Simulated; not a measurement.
# Single-point calculation of Mg₃₁O₃₂ (charge −2) (part 1 of 2)

Mg₃₁O₃₂ (defect cell, 63 atoms in the cell, total charge −2), computed with DFT, HSE06, PAW, plane waves (unnamed code).

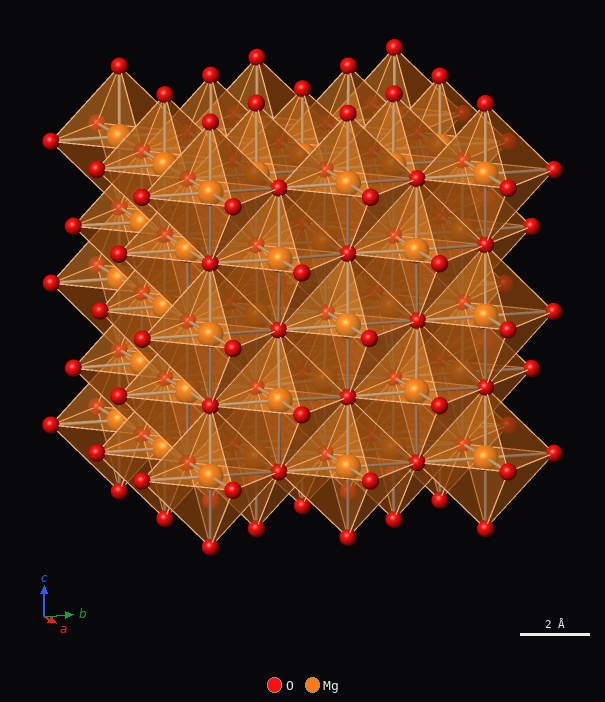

**Figure 1.** The input geometry (polyhedral view of the cell of the calculation, seen slightly off an axis; polyhedra are completed across the faces of the cell). An atom can appear more than once, as a periodic image.

Results in brief

| quantity | value |
| --- | --- |
| outcome | converged |
| electrons treated | 504 |
| free energy | −77871.1961 eV |
| Fermi energy | 10.317 eV |
| largest force (length of the vector) | 0.075 eV/Å |
| hardware | 1 × NVIDIA H100 80GB HBM3, 4 threads of AMD EPYC, 65 GiB of memory available, shared host |
| wall time | 25 s (CPU time 36 s) |
| peak memory | 2 GiB |

The cell is charged and computed with a neutralising background, so its energy and pressure depend on the cell and aren't those of a real crystal. The k-point mesh is coarse for a cell of this size, so the results may not be converged.

The input
```yaml
crystal:
  lattice:
    - [8.428808, 0.000000, 0.000000]
    - [0.000000, 8.428808, 0.000000]
    - [0.000000, 0.000000, 8.428808]
  atoms:
    - { symbol: O, position: [0.249084, 0.999729, 0.999726] }
    - { symbol: O, position: [0.247413, 0.999768, 0.499753] }
    - { symbol: O, position: [0.247504, 0.499718, 0.999747] }
    - { symbol: O, position: [0.235171, 0.499632, 0.499768] }
    - { symbol: O, position: [0.751361, 0.999685, 0.999667] }
    - { symbol: O, position: [0.752951, 0.999575, 0.499701] }
    - { symbol: O, position: [0.753000, 0.499732, 0.999799] }
    - { symbol: O, position: [0.765219, 0.499702, 0.499636] }
    - { symbol: O, position: [0.000264, 0.248527, 0.999793] }
    - { symbol: O, position: [0.000040, 0.246967, 0.499722] }
    - { symbol: O, position: [0.000239, 0.750863, 0.999701] }
    - { symbol: O, position: [0.000190, 0.752377, 0.499736] }
    - { symbol: O, position: [0.500254, 0.246937, 0.999729] }
    - { symbol: O, position: [0.500286, 0.234673, 0.499702] }
    - { symbol: O, position: [0.500188, 0.752430, 0.999593] }
    - { symbol: O, position: [0.500177, 0.764699, 0.499750] }
    - { symbol: O, position: [0.000210, 0.999681, 0.248538] }
    - { symbol: O, position: [0.000230, 0.999653, 0.750843] }
    - { symbol: O, position: [0.000345, 0.499734, 0.247009] }
    - { symbol: O, position: [0.000269, 0.499653, 0.752576] }
    - { symbol: O, position: [0.500217, 0.999582, 0.246970] }
    - { symbol: O, position: [0.500230, 0.999726, 0.752408] }
    - { symbol: O, position: [0.500143, 0.499710, 0.234695] }
    - { symbol: O, position: [0.500207, 0.499634, 0.764697] }
    - { symbol: O, position: [0.249918, 0.249327, 0.249500] }
    - { symbol: O, position: [0.249883, 0.249382, 0.750052] }
    - { symbol: O, position: [0.249878, 0.750073, 0.249462] }
    - { symbol: O, position: [0.249856, 0.750037, 0.749979] }
    - { symbol: O, position: [0.750547, 0.249338, 0.249393] }
    - { symbol: O, position: [0.750514, 0.249392, 0.750082] }
    - { symbol: O, position: [0.750469, 0.750045, 0.249350] }
    - { symbol: O, position: [0.750506, 0.749943, 0.750038] }
    - { symbol: Mg, position: [0.000171, 0.999733, 0.999717] }
    - { symbol: Mg, position: [0.000296, 0.999603, 0.499720] }
    - { symbol: Mg, position: [0.000139, 0.499644, 0.999723] }
    - { symbol: Mg, position: [0.000204, 0.499750, 0.499551] }
    - { symbol: Mg, position: [0.500237, 0.999691, 0.999645] }
    - { symbol: Mg, position: [0.500236, 0.999693, 0.499817] }
    - { symbol: Mg, position: [0.500130, 0.499653, 0.999690] }
    - { symbol: Mg, position: [0.251992, 0.251293, 0.999690] }
    - { symbol: Mg, position: [0.257023, 0.256567, 0.499781] }
    - { symbol: Mg, position: [0.251893, 0.748040, 0.999690] }
    - { symbol: Mg, position: [0.257045, 0.742759, 0.499752] }
    - { symbol: Mg, position: [0.748409, 0.251397, 0.999675] }
    - { symbol: Mg, position: [0.743663, 0.256453, 0.499687] }
    - { symbol: Mg, position: [0.748460, 0.747920, 0.999719] }
    - { symbol: Mg, position: [0.743452, 0.743007, 0.499630] }
    - { symbol: Mg, position: [0.251979, 0.999726, 0.251436] }
    - { symbol: Mg, position: [0.251897, 0.999612, 0.747995] }
    - { symbol: Mg, position: [0.256970, 0.499717, 0.256486] }
    - { symbol: Mg, position: [0.256895, 0.499631, 0.742975] }
    - { symbol: Mg, position: [0.748443, 0.999772, 0.251405] }
    - { symbol: Mg, position: [0.748476, 0.999593, 0.748022] }
    - { symbol: Mg, position: [0.743185, 0.499724, 0.256602] }
    - { symbol: Mg, position: [0.743335, 0.499672, 0.742752] }
    - { symbol: Mg, position: [0.000228, 0.251379, 0.251313] }
    - { symbol: Mg, position: [0.000226, 0.251386, 0.748005] }
    - { symbol: Mg, position: [0.000226, 0.748056, 0.251297] }
    - { symbol: Mg, position: [0.000173, 0.747912, 0.748053] }
    - { symbol: Mg, position: [0.500193, 0.256618, 0.256705] }
    - { symbol: Mg, position: [0.500278, 0.256558, 0.742726] }
    - { symbol: Mg, position: [0.500135, 0.742935, 0.256582] }
    - { symbol: Mg, position: [0.500197, 0.742657, 0.742829] }
  symmetry: { detect: false }
kpoints:
  mp_grid: { grid: [1, 1, 1], shift: [0.25, 0.25, 0.25] }
hamiltonian:
  xc: hse06
total_charge: -2
scf:
  occupations: { method: fermi_dirac, width: 0.01 }
output:
  forces: true
  eigenvalues: true
  populations: true
  charged_corrections: { epsilon: 9.8 }
  eigenstates: { kpoints: [[0.25, 0.25, 0.25]], e_range: [-6.0, 6.0], localisation: true }
```

Launch command:
```bash
dft run in.yaml --threads 4 --pin off --max-ram 61750MiB --runs-dir r --events-out ev --progress --plain --backend cuda --devices 0, --max-vram 37GiB
```

What the program printed
```
Pseudopotentials: kind: paw
Functional definition: HSE06
  parameter a = 0.25
  parameter omega = 0.11/bohr
  exchange = pbe_x - a*pbe_x_sr(omega) + a*exact_x_sr(omega)
  correlation = pbe_c
Crystal: 63 atoms, lattice volume = 598.823 Å³
Basis set: ecut = 420 eV, 11753 PW (Γ), exchange–correlation on 120×120×120 points (8 copies of the dense FFT grid, shifted against one another)
Bands: 315, of which v1, the nominal top of the filled ones, is band 252 counted from 1 (251 counted from 0)
Symmetry: 1 space group operations
k-points: 1
Non-local potential: O, projectors of the file, l = 0: 2, l = 1: 2, l = 2: 1
Non-local potential: Mg, projectors of the file, l = 0: 3, l = 1: 2, l = 2: 1
PAW form: soft (Blöchl's): semilocal exchange-correlation on the pseudo side does not see the compensation charge
PAW frozen core: O, regenerated for the run's functional, and the local potential with it (the file was generated under x = pbe(κ = 0.804, μ = 0.2195149727645171), c = pbe(β = 0.06672455060314922))
PAW frozen core: Mg, regenerated for the run's functional, and the local potential with it (the file was generated under x = pbe(κ = 0.804, μ = 0.2195149727645171), c = pbe(β = 0.06672455060314922))
PAW one-centre angular grid: O, 110 points (default); XC on 96 Gauss nodes
PAW one-centre angular grid: Mg, 110 points (default); XC on 96 Gauss nodes
Initial density: superposition of atomic densities (neutral atoms scaled as one to the charged cell's electrons: chi_scale 0, normalization atom), corrected by the library's trained network
Initial wavefunctions: pseudopotential atomic-orbital guess
Functional: x = pbe(κ = 0.804, μ = 0.2195149727645171), c = pbe(β = 0.06672455060314922), warm-up for x = pbe(κ = 0.804, μ = 0.2195149727645171) + 0.25 (exact − pbe) at short range (hse, ω = 0.20786987370883472 Å⁻¹), c = pbe(β = 0.06672455060314922); HSE06 as pw.x's `hse` composes it (authors' and Libxc's form: `xc: wpbeh`)
SCF iter   1: F=—  HF=-77864.810821 eV  |F-HF|=—  |Δ(HF+E_count)|=         —  Δρ=1.16e-2  dr2=4.75e-1  ethr=1.77e-3  ⟨swp⟩=13.0  Hψ=1440  notcnv=0
preconditioner: auto → none  [insulator: Δε(μ)=5.653 eV  Ē_g=15.904 eV  σ=0.010 eV  W_gap=1.00  n_scr=178 (ndim 8)  ℏωp=24.3 eV  f_vac=0.007  D(μ)=0.00/eV (n_scr^D=0)]
SCF iter   2: F=—  HF=-77864.613511 eV  |F-HF|=—  |Δ(HF+E_count)|=   1.97e-1  Δρ=3.88e-3  dr2=6.10e-2  ethr=9.43e-5  ⟨swp⟩=18.0  Hψ=904  notcnv=0
iter 3 solved again at ethr=2.68e-7 eV; its pass at ethr=1.21e-5 eV (dr2=1.35e-3 eV) is discarded
SCF iter   3: F=-77864.596782 eV  HF=-77864.596777 eV  |F-HF|=5.20e-6  |Δ(HF+E_count)|=   1.67e-2  Δρ=5.34e-4  dr2=1.28e-3  ethr=2.68e-7  ⟨swp⟩=9.0  Hψ=1650  notcnv=0  defer=2
SCF 1 stopped early in 3 iterations: F = -77864.596782 eV  dr2 = 1.28e-3
  greatest PAW one-centre occupation: 1.000 electrons in one spin orbital (limit 2), on the Mg atom at site 35 (counted from 0), in its partial waves of l = 0
Initial density: handed on by an earlier stage of this run
Initial wavefunctions: those handed on with the density
Functional: x = pbe(κ = 0.804, μ = 0.2195149727645171) + 0.25 (exact − pbe) at short range (hse, ω = 0.20786987370883472 Å⁻¹), c = pbe(β = 0.06672455060314922); HSE06 as pw.x's `hse` composes it (authors' and Libxc's form: `xc: wpbeh`)
Exchange kernel: α = 0.2500, screened, ω = 0.2079 Å⁻¹, Wigner–Seitz truncation, v(0) = 811.1727 eV·Å³, q-mesh 1×1×1, nearest image of the exchange supercell L = 8.43 Å, pair-density grid 45×45×45, without the augmentation charges, whose exchange is taken in its separable form (sized by the pseudopotential files, 60×60×60 at the most)
Frozen-core exchange: fock
SCF iter   1: F=—  HF=-77871.175148 eV  |F-HF|=—  |Δ(HF+E_count)|=         —  Δρ=7.56e-3  dr2=1.77e-1  ethr=2.55e-6  ⟨swp⟩=8.0  Hψ=1356  notcnv=0
preconditioner: auto → none  [insulator: Δε(μ)=7.364 eV  Ē_g=18.316 eV  σ=0.010 eV  W_gap=1.00  n_scr=178 (ndim 8)  ℏωp=24.3 eV  f_vac=0.006  D(μ)=0.00/eV (n_scr^D=0)]
SCF iter   2: F=—  HF=-77871.100685 eV  |F-HF|=—  |Δ(HF+E_count)|=   7.45e-2  Δρ=3.68e-3  dr2=4.52e-2  ethr=2.55e-6  ⟨swp⟩=5.0  Hψ=990  notcnv=0
SCF iter   3: F=—  HF=-77871.089309 eV  |F-HF|=—  |Δ(HF+E_count)|=   1.14e-2  Δρ=1.24e-3  dr2=2.18e-2  ethr=2.55e-6  ⟨swp⟩=5.0  Hψ=915  notcnv=0
SCF iter   4: F=—  HF=-77871.197657 eV  |F-HF|=—  |Δ(HF+E_count)|=   1.08e-1  Δρ=8.09e-4  dr2=3.96e-3  ethr=2.11e-6  ⟨swp⟩=9.0  Hψ=1034  notcnv=0
SCF iter   5: F=—  HF=-77871.196651 eV  |F-HF|=—  |Δ(HF+E_count)|=   1.01e-3  Δρ=1.63e-4  dr2=1.76e-4  ethr=7.35e-7  ⟨swp⟩=4.0  Hψ=670  notcnv=0
SCF iter   6: F=—  HF=-77871.197778 eV  |F-HF|=—  |Δ(HF+E_count)|=   1.13e-3  Δρ=2.07e-4  dr2=1.59e-4  ethr=1.88e-8  ⟨swp⟩=6.0  Hψ=1041  notcnv=0
SCF iter   7: F=-77871.197747 eV  HF=-77871.197746 eV  |F-HF|=6.01e-8  |Δ(HF+E_count)|=   3.18e-5  Δρ=2.70e-5  dr2=3.60e-6  ethr=1.88e-8  ⟨swp⟩=4.0  Hψ=674  notcnv=0
SCF 2 stopped early in 7 iterations: F = -77871.197747 eV  dr2 = 3.60e-6
  Residual-converged pass: ⟨swp⟩=4.0  Hψ=836  notcnv=0  max |occ|·‖R‖ = 6.2e-6 eV (tolerance 6.7e-6 eV)  dr2=3.59e-6  dr2_onsite=4.55e-7  max |Δocc| = 0.0e0
hybrid outer 1: dexx = +1.124e-1 eV, tail = 5.40e-4 eV
SCF iter   1: F=—  HF=-77871.196107 eV  |F-HF|=—  |Δ(HF+E_count)|=         —  Δρ=4.21e-5  dr2=7.47e-6  ethr=5.36e-7  ⟨swp⟩=11.0  Hψ=750  notcnv=0
preconditioner: auto → none  [insulator: Δε(μ)=7.372 eV  Ē_g=18.310 eV  σ=0.010 eV  W_gap=1.00  n_scr=178 (ndim 8)  ℏωp=24.3 eV  f_vac=0.007  D(μ)=0.00/eV (n_scr^D=0)]
SCF iter   2: F=—  HF=-77871.196111 eV  |F-HF|=—  |Δ(HF+E_count)|=   3.87e-6  Δρ=1.82e-5  dr2=9.07e-7  ethr=1.42e-9  ⟨swp⟩=4.0  Hψ=1020  notcnv=0
SCF iter   3: F=—  HF=-77871.196111 eV  |F-HF|=—  |Δ(HF+E_count)|=   1.88e-7  Δρ=6.42e-6  dr2=2.72e-7  ethr=1.16e-10  ⟨swp⟩=4.0  Hψ=739  notcnv=0
SCF iter   4: F=—  HF=-77871.196113 eV  |F-HF|=—  |Δ(HF+E_count)|=   1.59e-6  Δρ=4.39e-6  dr2=6.99e-8  ethr=1.83e-11  ⟨swp⟩=7.0  Hψ=1188  notcnv=0  defer=7
SCF iter   5: F=-77871.196113 eV  HF=-77871.196113 eV  |F-HF|=5.33e-9  |Δ(HF+E_count)|=   3.65e-8  Δρ=1.22e-6  dr2=5.68e-9  ethr=1.29e-11  ⟨swp⟩=4.0  Hψ=781  notcnv=0
SCF 3 converged in 5 iterations: F = -77871.196113 eV  dr2 = 5.68e-9
  Residual-converged pass: ⟨swp⟩=2.0  Hψ=454  notcnv=0  max |occ|·‖R‖ = 1.7e-6 eV (tolerance 2.5e-6 eV)  dr2=5.69e-9  dr2_onsite=2.32e-9  max |Δocc| = 0.0e0
```

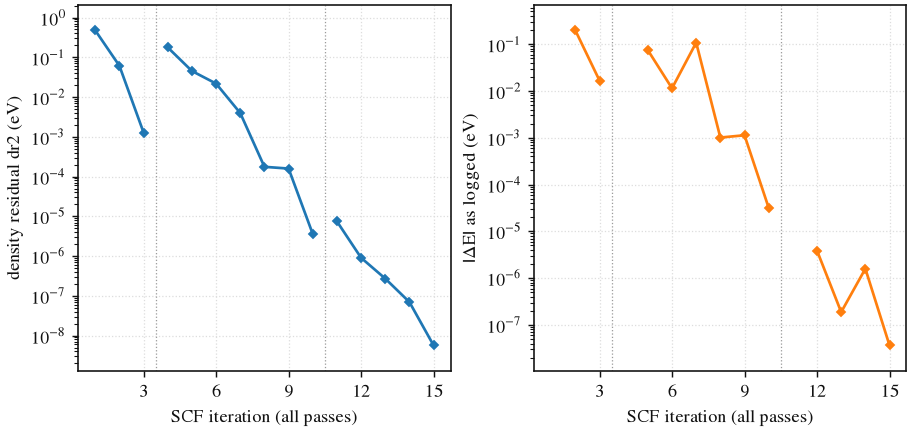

**Figure 2.** Convergence of the self-consistent field: density residual dr2 and size of the energy change against the SCF iteration. The run starts with a semilocal functional; after that each stretch between dotted lines is one SCF of the hybrid functional between two exact rebuilds of the exchange operator by the outer loop. Early passes are stopped at a loose threshold. The passes take 3, 7 and 5 iterations.
